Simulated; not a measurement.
# Simulated STM of Pt(111)-(2x1)-Ge surface alloy, part 2 of 3

Aim: Tersoff-Hamann images and vacuum spectra of Pt(111)-(2x1)-Ge surface alloy.

Plane-wave DFT, r2SCAN, built-in PAW (the session's first sound run).

So far, work function, upper face (eV): step 2 (relaxing the slab) 5.03.

**3. Band densities for the images**

This step: plane-wave DFT, r2SCAN, built-in PAW; Tersoff-Hamann images.

In the Tersoff-Hamann model the current follows the density of the states between the Fermi level and the bias, at the tip's place. That density is a faint tail, so the mesh is dense, empty bands are added and converged tightly, and narrow windows give the spectrum.

input.yaml reads:

```yaml
crystal:
  lattice:
    - [5.5437171645, 0.0, 0.0]
    - [1.3859292911, 2.4004999479, 0.0]
    - [0.0, 0.0, 24.0896391657]
  atoms:
    - { symbol: Pt, position: [0.0, 0.0, 0.3528487887] }
    - { symbol: Pt, position: [0.5, 0.0, 0.3528487887] }
    - { symbol: Pt, position: [0.16666667, 0.33333333, 0.446798434] }
    - { symbol: Pt, position: [0.66666667, 0.33333333, 0.446798434] }
    - { symbol: Pt, position: [0.330228995, 0.6694128773, 0.5482455042] }
    - { symbol: Pt, position: [0.828128557, 0.6729381119, 0.5391892754] }
    - { symbol: Pt, position: [-0.0831036479, 0.0850811016, 0.636299774] }
    - { symbol: Ge, position: [0.4416759716, 0.0578540102, 0.6372706638] }
kpoints:
  mp_grid: { grid: [12, 24, 1] }
hamiltonian:
  xc: r2scan
scf:
  occupations: { method: fermi_dirac, width: 0.05 }
  convergence: { dr2_threshold: 1.0e-09 }
  n_extra_bands: 18
efield:
  axis: 3
  dipole_correction: true
  ramp_position: 0.97
  ramp_width: 0.06
output:
  band_densities:
    - { e_range: [-0.2, 0] }
    - { e_range: [-0.7, 0] }
    - { e_range: [-1.5, 0] }
    - { e_range: [0, 0.2] }
    - { e_range: [0, 0.7] }
    - { e_range: [0, 1.5] }
    - { e_range: [-2.0, -1.8] }
    - { e_range: [-1.8, -1.6] }
    - { e_range: [-1.6, -1.4] }
    - { e_range: [-1.4, -1.2] }
    - { e_range: [-1.2, -1.0] }
    - { e_range: [-1.0, -0.8] }
    - { e_range: [-0.8, -0.6] }
    - { e_range: [-0.6, -0.4] }
    - { e_range: [-0.4, -0.2] }
    - { e_range: [0.2, 0.4] }
    - { e_range: [0.4, 0.6] }
    - { e_range: [0.6, 0.8] }
    - { e_range: [0.8, 1.0] }
    - { e_range: [1.0, 1.2] }
    - { e_range: [1.2, 1.4] }
    - { e_range: [1.4, 1.6] }
    - { e_range: [1.6, 1.8] }
    - { e_range: [1.8, 2.0] }
  band_residual_tolerance: 0.0001
  dos: { projected: true, e_range: [-5, 4] }
  write_potential: true
  write_density: true
  volumetric_format: npy
```

Launch:

```
> dft run input.yaml --threads 4 --pin off --max-ram 6144MiB --backend cpu --events-out ev --progress --plain --runs-dir out
```

Numbers of over 12 decimals in the logs are rounded to 6 here.

What it wrote:

```text
[...]
Crystal: 8 atoms, lattice volume = 320.578 Å³
Basis set: ecut = 500 eV, 8057 PW (Γ), exchange–correlation on 180×96×720 points (64 copies of the dense FFT grid, shifted against one another)
Bands: 88, of which v1, the nominal top of the filled ones, is band 70 counted from 1 (69 counted from 0)
Symmetry: 1 space group operations
[...]
k-points: 146 of 288 (time reversal used)
[...]
SCF iter   1: F=—  HF=-92058.674471 eV  |F-HF|=—  |Δ(HF+E_count)|=         —  Δρ=1.12e-2  dr2=9.96e-1  dr2_τ=9.02e-2  ethr=1.77e-3  p=0.048 e·Å  D=2.69e-2 V/Å  ΔV_dip=-0.65 eV  dr2_dipole=2.48e-1  V_vac-E_F(+/−)=5.07/5.72 eV  ⟨swp⟩=8.4  Hψ=58305  notcnv=0  defer=511
[...]
SCF iter  17: F=-92058.677612 eV  HF=-92058.677612 eV  |F-HF|=4.51e-10  |Δ(HF+E_count)|=   4.16e-9  Δρ=1.87e-7  dr2=5.66e-10  dr2_τ=1.46e-11  ethr=1.00e-12  p=0.051 e·Å  D=2.88e-2 V/Å  ΔV_dip=-0.69 eV  dr2_dipole=1.55e-11  V_vac-E_F(+/−)=5.05/5.74 eV  ⟨swp⟩=8.1  Hψ=40913  notcnv=0
SCF 1 converged in 17 iterations: F = -92058.677612 eV  dr2 = 5.66e-10
[...]
SCF converged after 17 iterations
[...]
Free energy (F): -92058.677612 eV
[...]
Internal energy: -92058.589380 eV  (E = F + TS)
E sigma→0 (E₀):  -92058.633496 eV
Entropy (-TS):   -0.088232 eV (-11.029 meV/atom)
Fermi energy:    4.924008 eV
Dipole field:    D = 0.028826 V/Å  (p = 0.051069 e·Å, saw-weighted, corrected)
Work function:   Φ+ = 5.0485 eV   Φ− = 5.7429 eV
[...]
--- Band table (eV; the first three rows and the last of 146) ---
  k-point 0: bands = [... 66 lower, 4.6183, 4.6185, 4.7185, 4.8538, 5.0491, 5.1518, 5.2350, 5.5611, ... 14 higher]
  k-point 1: bands = [... 66 lower, 4.3697, 4.4958, 4.6781, 4.7956, 4.9979, 5.1220, 5.3501, 5.5923, ... 14 higher]
  k-point 2: bands = [... 66 lower, 4.1514, 4.2925, 4.6602, 4.7278, 4.8370, 4.9895, 5.1957, 6.1792, ... 14 higher]
  k-point 145: bands = [... 66 lower, 4.7783, 5.0851, 5.1756, 5.9858, 6.9863, 7.1497, 7.7240, 8.0079, ... 14 higher]
--- Band densities, each state counted as filled ---
  window                                       electrons  max residual (eV)  cut levels
  e_range: [-0.2, 0]                            2.236111             3.1e-6           0
  e_range: [-0.7, 0]                            7.555556             3.1e-6           0
  e_range: [-1.5, 0]                           15.562500             3.1e-6           0
  e_range: [0, 0.2]                             2.111111             5.1e-6           0
  e_range: [0, 0.7]                             4.493056             4.0e-5           0
  e_range: [0, 1.5]                             6.854167             4.9e-5           0
  e_range: [-2, -1.8]                           2.270833             2.9e-6           0
  e_range: [-1.8, -1.6]                         2.256944             3.0e-6           0
  e_range: [-1.6, -1.4]                         2.006944             2.9e-6           0
  e_range: [-1.4, -1.2]                         2.333333             2.9e-6           0
  e_range: [-1.2, -1]                           1.520833             2.8e-6           0
  e_range: [-1, -0.8]                           2.250000             2.8e-6           0
  e_range: [-0.8, -0.6]                         1.458333             3.1e-6           0
  e_range: [-0.6, -0.4]                         2.659722             3.1e-6           0
  e_range: [-0.4, -0.2]                         2.006944             2.9e-6           0
  e_range: [0.2, 0.4]                           1.125000             6.3e-6           0
  e_range: [0.4, 0.6]                           0.888889             3.9e-5           0
  e_range: [0.6, 0.8]                           0.673611             4.0e-5           0
  e_range: [0.8, 1]                             0.597222             4.5e-5           0
  e_range: [1, 1.2]                             0.652778             4.8e-5           0
  e_range: [1.2, 1.4]                           0.604167             4.4e-5           0
  e_range: [1.4, 1.6]                           0.381944             4.9e-5           0
  e_range: [1.6, 1.8]                           0.402778             3.3e-5           0
  e_range: [1.8, 2]                             0.631944             5.0e-5           0
```

The job ended after 6.7 min (4 threads of Arm Neoverse V2, shared host; peak memory 5.5 GiB; 27 min of CPU time).

This step gave:

* energy at zero smearing: -92058.6335 eV
* work function, upper face: 5.049 eV
* work function, lower face: 5.743 eV
* dipole along the normal: 0.05107 e·Å
* decay constant at -0.2 V: 1.272 Å⁻¹
* decay constant at -0.7 V: 1.298 Å⁻¹
* decay constant at -1.5 V: 1.329 Å⁻¹
* decay constant at +0.2 V: 1.293 Å⁻¹
* decay constant at +0.7 V: 1.224 Å⁻¹
* decay constant at +1.5 V: 1.178 Å⁻¹
* step between the vacuum levels: -0.6944 eV

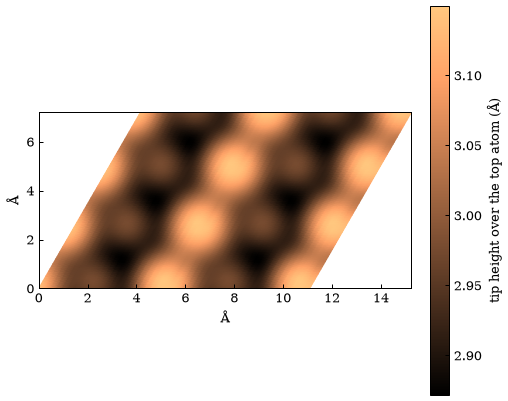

Tip height over the top atom over a1 and a2. Constant current at the density 4.123e-04 e/Å^3, sample bias +1.5 V. The cell is repeated, with its origin at the lower left corner.

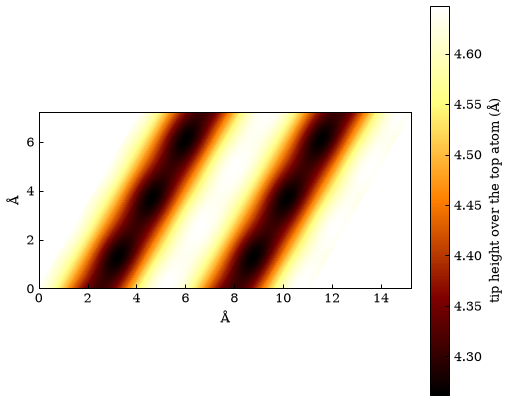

Tip height over the top atom over a1 and a2. Constant current at the density 1.054e-06 e/Å^3, sample bias -0.2 V. The cell is repeated, with its origin at the lower left corner.

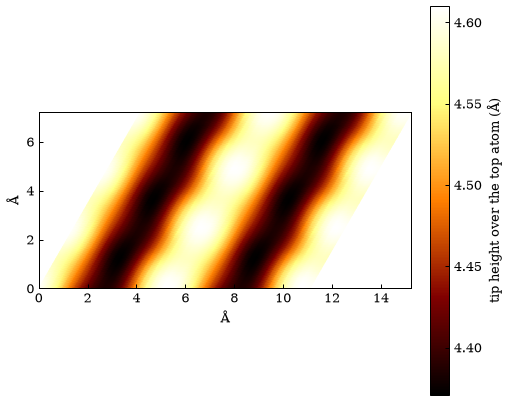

Tip height over the top atom over a1 and a2. Constant current at the density 3.148e-06 e/Å^3, sample bias -0.7 V. The cell is repeated, with its origin at the lower left corner.

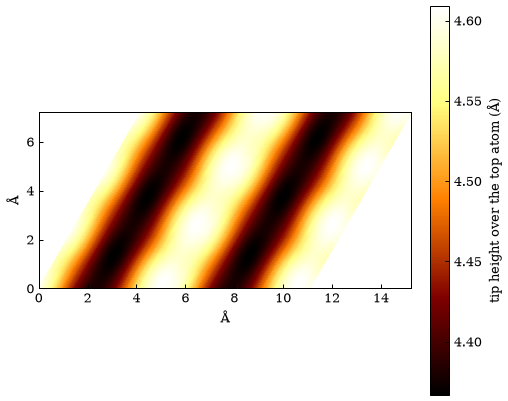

Tip height over the top atom over a1 and a2. Constant current at the density 6.473e-06 e/Å^3, sample bias -1.5 V. The cell is repeated, with its origin at the lower left corner.

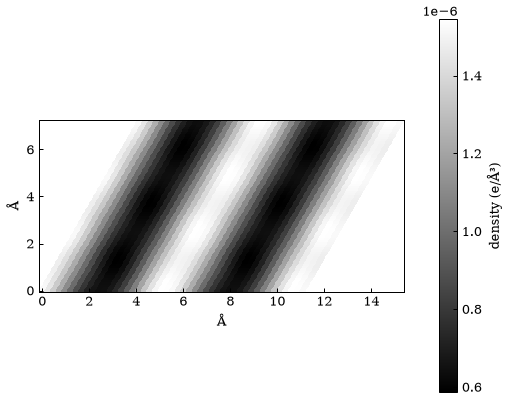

Density over a1 and a2. Constant height 4.5 Å over the top atom, sample bias -0.2 V. The cell is repeated, with its origin at the lower left corner.

The local density of states 4 A over the top atom by energy, zero at the Fermi level; values in e/(Å³ eV):

```tsv
energy (eV)	mean over the cell	over Ge (atom 8)	over Pt (atom 7)
-1.90	8.8e-6	8.0e-6	9.7e-6
-1.70	1.8e-5	1.7e-5	2.0e-5
-1.50	1.5e-5	1.2e-5	1.9e-5
-1.30	1.5e-5	1.2e-5	2.0e-5
-1.10	1.2e-5	7.3e-6	1.7e-5
-0.90	2.1e-5	1.5e-5	2.9e-5
-0.70	1.4e-5	1.2e-5	1.7e-5
-0.50	1.5e-5	1.2e-5	2.1e-5
-0.30	1.6e-5	1.3e-5	2.1e-5
-0.10	1.9e-5	1.2e-5	2.8e-5
0.10	1.3e-5	6.2e-6	2.0e-5
0.30	2.3e-5	1.8e-5	3.0e-5
0.50	2.2e-5	1.7e-5	3.0e-5
0.70	2.6e-5	2.3e-5	3.1e-5
0.90	3.0e-5	2.8e-5	3.4e-5
1.10	3.0e-5	2.6e-5	3.8e-5
1.30	3.5e-5	3.1e-5	4.2e-5
1.50	2.4e-5	2.1e-5	2.8e-5
1.70	4.4e-5	3.4e-5	5.6e-5
1.90	5.1e-5	4.9e-5	5.6e-5
```

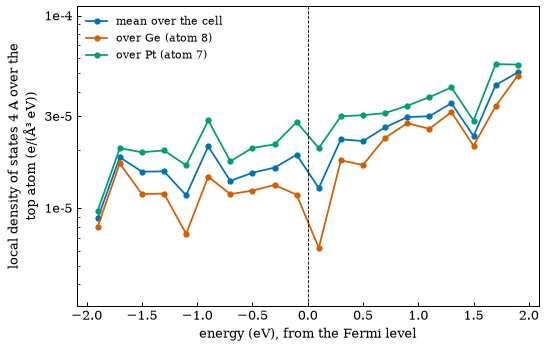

Local density of states 4 A over the top atom, plotted against energy.

States from -0.7 to 0 eV. Table of planar mean of the window's density by height over the top atom:

```tsv
height over the top atom (Å)	planar mean of the window's density (e/Å³)
1.50	0.00637
1.75	0.00354
2.00	0.00192
2.25	0.00103
2.50	5.5e-4
2.75	2.9e-4
3.00	1.5e-4
3.25	8.1e-5
3.50	4.2e-5
3.75	2.2e-5
4.00	1.2e-5
4.25	6.0e-6
4.50	3.1e-6
4.75	1.6e-6
5.00	8.6e-7
5.25	4.5e-7
5.50	2.4e-7
5.75	1.2e-7
6.00	6.5e-8
6.25	3.4e-8
6.50	1.8e-8
6.75	9.5e-9
7.00	5.0e-9
```

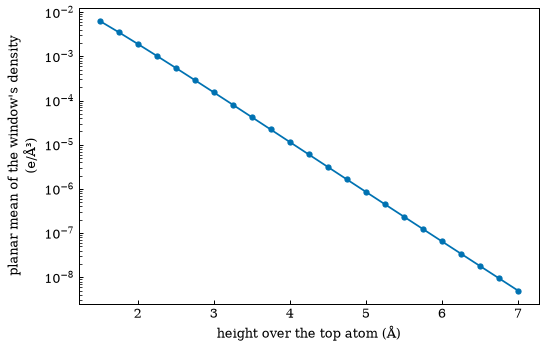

Planar mean of the window's density, plotted against height over the top atom.

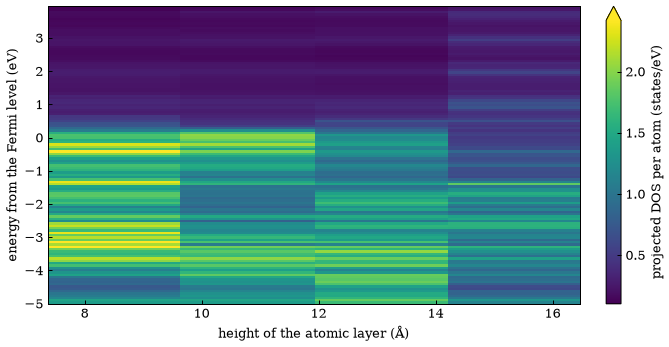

Projected DOS per atom over height of the atomic layer and energy from the Fermi level. Layers: Pt2 Pt2 Pt2 GePt from below.

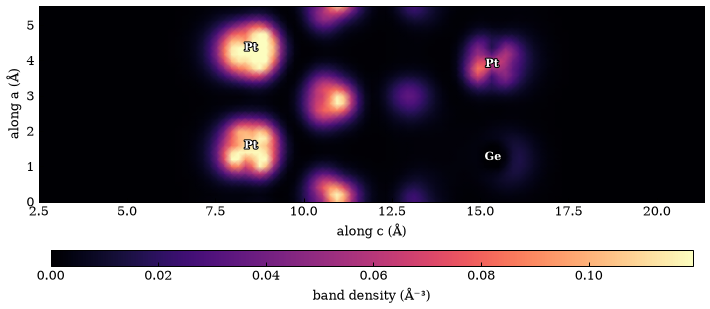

Band density in the ca plane at fractional y = 0.058, with atoms of Pt and Ge within 0.2 Å of it. The map starts off the cell's origin, so that atoms lie inside it. The far vacuum is left out of the map.

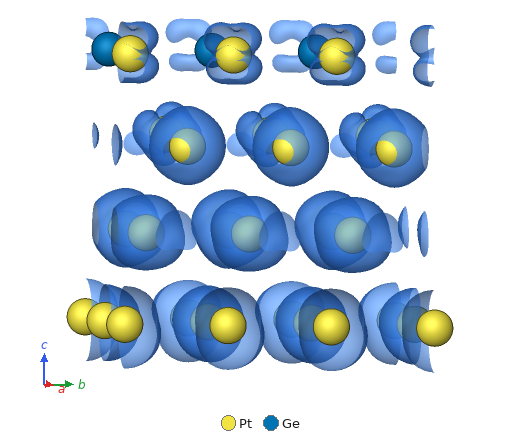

Surface of band density = 0.029 Å⁻³, which holds about 70 % of the integral of its size. 1×3×1 cells are drawn.

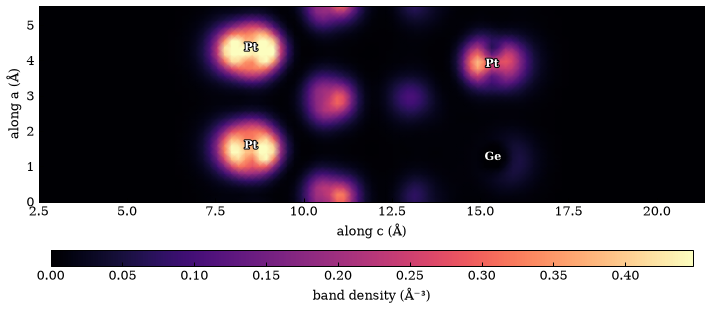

Band density in the ca plane at fractional y = 0.058, with atoms of Pt and Ge within 0.2 Å of it. The map starts off the cell's origin, so that atoms lie inside it. The far vacuum is left out of the map.

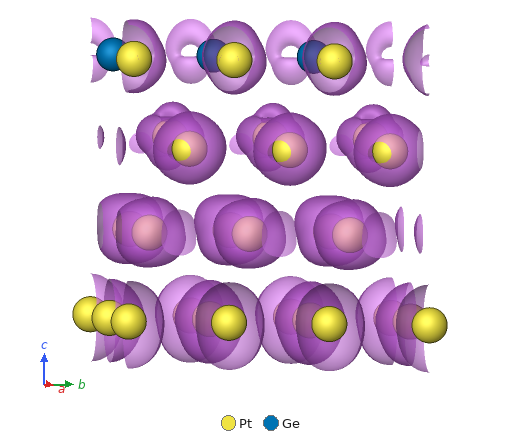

Surface of band density = 0.093 Å⁻³, which holds about 70 % of the integral of its size. 1×3×1 cells are drawn.

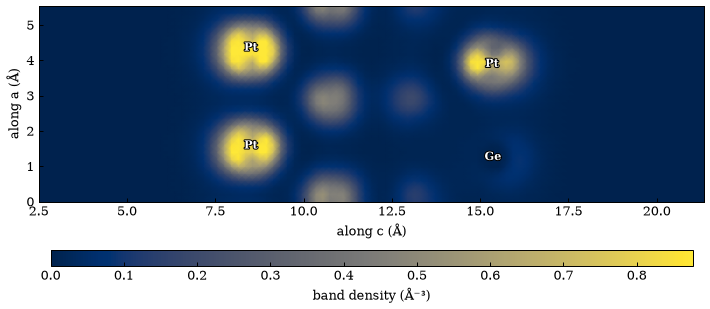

Band density in the ca plane at fractional y = 0.058, with atoms of Pt and Ge within 0.2 Å of it. The map starts off the cell's origin, so that atoms lie inside it. The far vacuum is left out of the map.

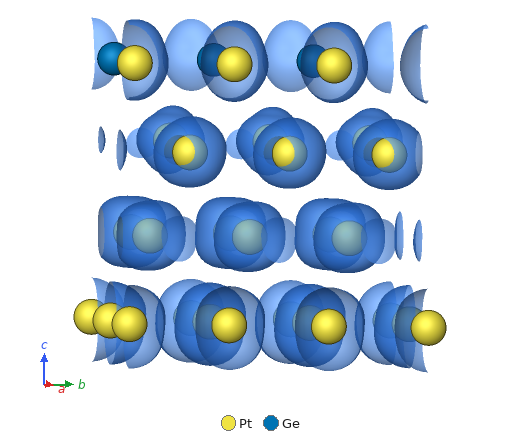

Surface of band density = 0.17 Å⁻³, which holds about 70 % of the integral of its size. 1×3×1 cells are drawn.

By hand: a state at energy E under a flat barrier decays with κ = 0.512 √(barrier in eV) Å⁻¹. For the window at +0.2 V the mean barrier is 5.05 − (+0.10) = 4.95 eV, so κ = 1.14 Å⁻¹ for states at the zone centre; the fit gives 1.29 Å⁻¹. It is larger, as for states with momentum along the surface, which decay faster.

Over the biases and setpoints the corrugation runs from 0.17 to 0.58 Å.

(Part 2 of 3 ends here.)

[Logs are printed without paths, hosts, clocks, repeated set-up lines and the standing remarks that a program may print on its own settings, such as how far it seeks lower states.]

[Hosts, paths, dates, database ids (printed as entryN), source tags and the programs' standing remarks are cut or masked in the printed files.]
